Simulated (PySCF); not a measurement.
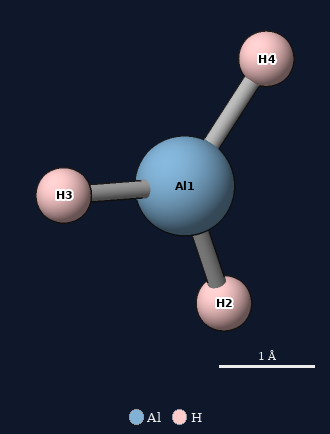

Figure 1. The input geometry (ball-and-stick view, seen at an oblique angle; atoms are numbered from 1 in the order of the input). Sticks mark near contacts.

## Run report: AlH₃, NMR shielding calculation

The run: NMR shielding calculation of AlH₃ (aluminum trihydride), SMILES [AlH3]. Method and program: GIAO mPW1PW91/pcSseg-2 NMR shielding, non-relativistic, gas phase (PySCF 2.14.0).

The geometry comes from this level: PBE0-D3(BJ)/def2-SVP. Figures and captions count atoms from 1; the log counts them from 0 in places.

### Input file
```
{"job": {"kind": "nmr", "xc": "mPW1PW91", "basis": "pcSseg-2", "pop": false}, "charge": 0, "multiplicity": 1}
Al     0.004883     0.002254    -0.010359
H      1.588616    -0.142679    -0.024716
H     -0.912538    -1.296800     0.006283
H     -0.660490     1.446765    -0.016917
```

The first line tells a small driver script what to run in PySCF; the rest is the geometry in Å.

Hardware: 1 CPU thread, shared host.

### Output
```
coarse grid: 3488 points
cycle   1  E = -244.2018995660  dE = -2.725e-01  |g| = 1.457e-01  |ddm| = 1.393e+00
cycle   2  E = -244.2071620781  dE = -5.263e-03  |g| = 6.532e-02  |ddm| = 1.648e-01
cycle   3  E = -244.2078527222  dE = -6.906e-04  |g| = 1.157e-02  |ddm| = 6.073e-02
cycle   4  E = -244.2078642946  dE = -1.157e-05  |g| = 1.197e-03  |ddm| = 6.951e-03
cycle   5  E = -244.2078647892  dE = -4.946e-07  |g| = 1.374e-04  |ddm| = 1.648e-03
final grid: 28008 points
cycle   6  E = -244.2115528115  dE = -3.932e-06  |g| = 5.751e-04  |ddm| = 3.396e-03
cycle   7  E = -244.2115528469  dE = -3.539e-08  |g| = 2.754e-04  |ddm| = 7.307e-04
cycle   8  E = -244.2115528552  dE = -8.351e-09  |g| = 3.379e-05  |ddm| = 1.890e-04
cycle   9  E = -244.2115528553  dE = -7.037e-11  |g| = 3.364e-06  |ddm| = 1.543e-05
```

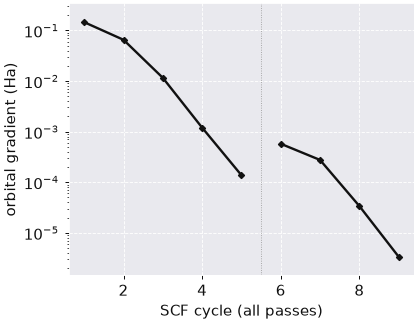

Figure 2. Convergence of the self-consistent field: orbital gradient against the SCF cycle. The dotted line marks the change from a coarse to the final integration grid. The first 5 cycles use a coarse grid, the final grid takes over at cycle 6, and the field converges after 9 cycles in all.

```
converged SCF energy = -244.2115528553

GIAO shielding tensors (ppm)
atom      isotropic    diamagn.    paramagn.     s11        s22        s33       span
  0 Al     282.103     792.423    -510.320    220.967    220.972    404.369    183.402
  1 H       26.009      28.054      -2.045     24.474     25.176     28.377      3.902
  2 H       26.008      28.053      -2.045     24.474     25.176     28.375      3.902
  3 H       26.009      28.054      -2.045     24.474     25.176     28.376      3.902
```

### Key numbers

| quantity | value |
| --- | --- |
| outcome | converged |
| total energy | −244.211553 hartree |
| HOMO | −8.61 eV |
| LUMO | −1.78 eV |
| dipole moment | 0.01 D |
| isotropic shielding, Al | 282.1 ppm |
| isotropic shielding, H | 26.0 ppm |
| wall time | 1.1 s |
| peak memory | 0.31 GiB |
